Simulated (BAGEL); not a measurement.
# GeSiH6 (SMILES [SiH3][GeH3]) at HF/STO-3G (density fitting with qzvpp-jkfit)

What is the vertical singlet–triplet gap of GeSiH6 at HF/STO-3G (density fitting with qzvpp-jkfit)? 

The results are computed with BAGEL 1.2.2.

2 further runs of the same task are left out: 2 set aside as unsound or not needed.

## 1. The molecule

The species is GeSiH6 (8 atoms), meant as a singlet with charge 0. SMILES: `[SiH3][GeH3]`. The coordinates come from a PBE0-D4/def2-TZVP relaxation.

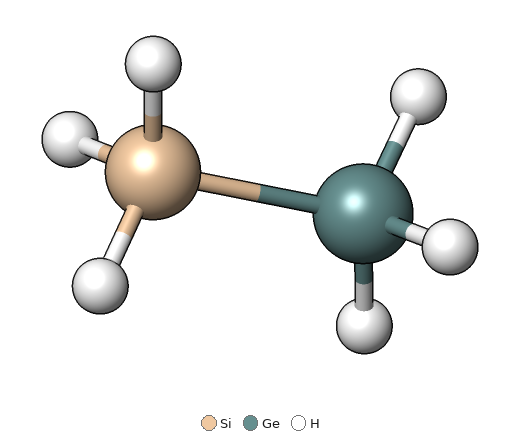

The structure, seen from a chosen angle (silicon light orange, germanium teal, hydrogen white).

## 2. A single-point energy at HF/STO-3G (density fitting with qzvpp-jkfit)

File input.json:

```json
{ "bagel" : [

{
  "title" : "molecule",
  "basis" : "sto-3g",
  "df_basis" : "qzvpp-jkfit",
  "angstrom" : "true",
  "geometry" : [
    { "atom" : "Si", "xyz" : [      -0.516700,       0.386500,      -1.010200 ] },
    { "atom" : "Ge", "xyz" : [       0.529700,      -0.393800,       0.977400 ] },
    { "atom" : "H", "xyz" : [      -1.894900,       0.857200,      -0.710900 ] },
    { "atom" : "H", "xyz" : [      -0.590800,      -0.708400,      -2.013300 ] },
    { "atom" : "H", "xyz" : [       0.260800,       1.514500,      -1.587400 ] },
    { "atom" : "H", "xyz" : [       0.619100,       0.733600,       2.019400 ] },
    { "atom" : "H", "xyz" : [       1.954300,      -0.890500,       0.679100 ] },
    { "atom" : "H", "xyz" : [      -0.269300,      -1.556200,       1.590100 ] }
  ]
},

{ "title" : "hf", "charge" : 0 },

{ "title" : "print", "file" : "orbitals.molden", "orbitals" : "true" }

]}
```

On the command line:

```console
$ BAGEL_NUM_THREADS=1 BAGEL input.json > input.out
```

What it wrote:

```text
* using 1 threads per process

  ===============================================================
  ===============================================================

  *** Geometry ***

  { "atom" : "Si", "xyz" : [     -0.976421,      0.730379,     -1.909001 ] },
  { "atom" : "Ge", "xyz" : [      1.000988,     -0.744174,      1.847018 ] },
  { "atom" : "H", "xyz" : [     -3.580842,      1.619873,     -1.343406 ] },
  { "atom" : "H", "xyz" : [     -1.116450,     -1.338682,     -3.804586 ] },
  { "atom" : "H", "xyz" : [      0.492841,      2.861990,     -2.999751 ] },
  { "atom" : "H", "xyz" : [      1.169929,      1.386303,      3.816113 ] },
  { "atom" : "H", "xyz" : [      3.693092,     -1.682801,      1.283313 ] },
  { "atom" : "H", "xyz" : [     -0.508903,     -2.940792,      3.004854 ] },

  Number of auxiliary basis functions:      502

  Since a DF basis is specified, we compute 2- and 3-index integrals:
    o Being stored without compression. Storage requirement is 0.004 GB

  Number of basis functions:       33
  Number of electrons      :       52

    * METHOD: MOLECULE                             0.15

  *** RHF ***

  === Nuclear Repulsion ===
   172.8483541944

      * DIIS with orbital gradients will be used.

  === RHF iteration (sto-3g) ===
      0      -2340.84987785          0.00471748           0.02
      1      -2340.86385712          0.00110569           0.02
      2      -2340.86471399          0.00023749           0.02
      3      -2340.86475691          0.00003194           0.02
      4      -2340.86475773          0.00000407           0.02
      5      -2340.86475774          0.00000037           0.02
      6      -2340.86475774          0.00000007           0.02
      7      -2340.86475774          0.00000001           0.02
      8      -2340.86475774          0.00000000           0.02
    * SCF iteration converged.

    * Permanent dipole moment:
           (    0.037142,    -0.027074,     0.070363) a.u.

    * METHOD: HF                                   0.28

    * METHOD: PRINT                                0.00

  ===============================================================
```

Run time: 0.58 s. Hardware: 1 thread of Arm Neoverse V2, shared host; peak memory 0.081 GiB.

## 3. The triplet, same level

File hf.json:

```json
{ "bagel" : [

{
  "title" : "molecule",
  "basis" : "sto-3g",
  "df_basis" : "qzvpp-jkfit",
  "angstrom" : true,
  "geometry" : [
    { "atom" : "Si", "xyz" : [   -0.516700,    0.386500,   -1.010200 ] },
    { "atom" : "Ge", "xyz" : [    0.529700,   -0.393800,    0.977400 ] },
    { "atom" : "H", "xyz" : [   -1.894900,    0.857200,   -0.710900 ] },
    { "atom" : "H", "xyz" : [   -0.590800,   -0.708400,   -2.013300 ] },
    { "atom" : "H", "xyz" : [    0.260800,    1.514500,   -1.587400 ] },
    { "atom" : "H", "xyz" : [    0.619100,    0.733600,    2.019400 ] },
    { "atom" : "H", "xyz" : [    1.954300,   -0.890500,    0.679100 ] },
    { "atom" : "H", "xyz" : [   -0.269300,   -1.556200,    1.590100 ] }
  ]
},
{ "title" : "uhf", "nopen" : 2 },
{ "title" : "print", "file" : "orbitals.molden", "orbitals" : true }

]}
```

On the command line:

```console
$ BAGEL_NUM_THREADS=1 BAGEL hf.json > hf.out
```

What it wrote:

```text
* using 1 threads per process

  ===============================================================
  ===============================================================

  *** Geometry ***

  { "atom" : "Si", "xyz" : [     -0.976421,      0.730379,     -1.909001 ] },
  { "atom" : "Ge", "xyz" : [      1.000988,     -0.744174,      1.847018 ] },
  { "atom" : "H", "xyz" : [     -3.580842,      1.619873,     -1.343406 ] },
  { "atom" : "H", "xyz" : [     -1.116450,     -1.338682,     -3.804586 ] },
  { "atom" : "H", "xyz" : [      0.492841,      2.861990,     -2.999751 ] },
  { "atom" : "H", "xyz" : [      1.169929,      1.386303,      3.816113 ] },
  { "atom" : "H", "xyz" : [      3.693092,     -1.682801,      1.283313 ] },
  { "atom" : "H", "xyz" : [     -0.508903,     -2.940792,      3.004854 ] },

  Number of auxiliary basis functions:      502

  Since a DF basis is specified, we compute 2- and 3-index integrals:
    o Being stored without compression. Storage requirement is 0.004 GB

  Number of basis functions:       33
  Number of electrons      :       52

    * METHOD: MOLECULE                             0.15

  *** Open-shell HF ***

  === Nuclear Repulsion ===
   172.8483541944

      * DIIS with orbital gradients will be used.

  === UHF iteration (sto-3g) ===
      0      -2340.44604335          0.01079566           0.04
      1      -2340.49027117          0.00505084           0.04
      2      -2340.50150534          0.00234452           0.04
      3      -2340.50621762          0.00036096           0.04
      4      -2340.50675272          0.00018595           0.04
      5      -2340.50702847          0.00004359           0.04
      6      -2340.50706593          0.00003011           0.04
      7      -2340.50707824          0.00001251           0.04
      8      -2340.50708026          0.00000439           0.04
      9      -2340.50708034          0.00000129           0.04
     10      -2340.50708034          0.00000041           0.04
     11      -2340.50708034          0.00000014           0.04
     12      -2340.50708034          0.00000005           0.04
     13      -2340.50708034          0.00000002           0.04
     14      -2340.50708034          0.00000001           0.04
     15      -2340.50708034          0.00000001           0.04
    * SCF iteration converged.

    * S^2 (UHF) is 2.0052

    * Permanent dipole moment:
           (   -0.036999,     0.026912,    -0.069629) a.u.

    * METHOD: UHF                                  0.77

    * METHOD: PRINT                                0.00

  ===============================================================
```

Wall time 1.1 s (1 thread of Arm Neoverse V2, shared host); peak memory 0.081 GiB.

## 4. Outcome

At HF/STO-3G (density fitting with qzvpp-jkfit):

| quantity | value |
| --- | --- |
| singlet: total energy | -2340.86476 Eh |
| singlet: dipole moment | 0.21 D |
| singlet: HOMO energy | -8.80 eV |
| singlet: LUMO energy | 10.97 eV |
| singlet: HOMO–LUMO gap | 19.77 eV |
| triplet: total energy | -2340.50708 Eh |
| triplet: dipole moment | 0.21 D |
| triplet: ⟨S²⟩ | 2.005 |
| vertical energy of the triplet above the singlet | 9.733 eV |

What this shows: At this shape the triplet lies 9.73 eV (224 kcal/mol) above the singlet. In a minimal basis such a difference can be off by several eV, whatever the method.
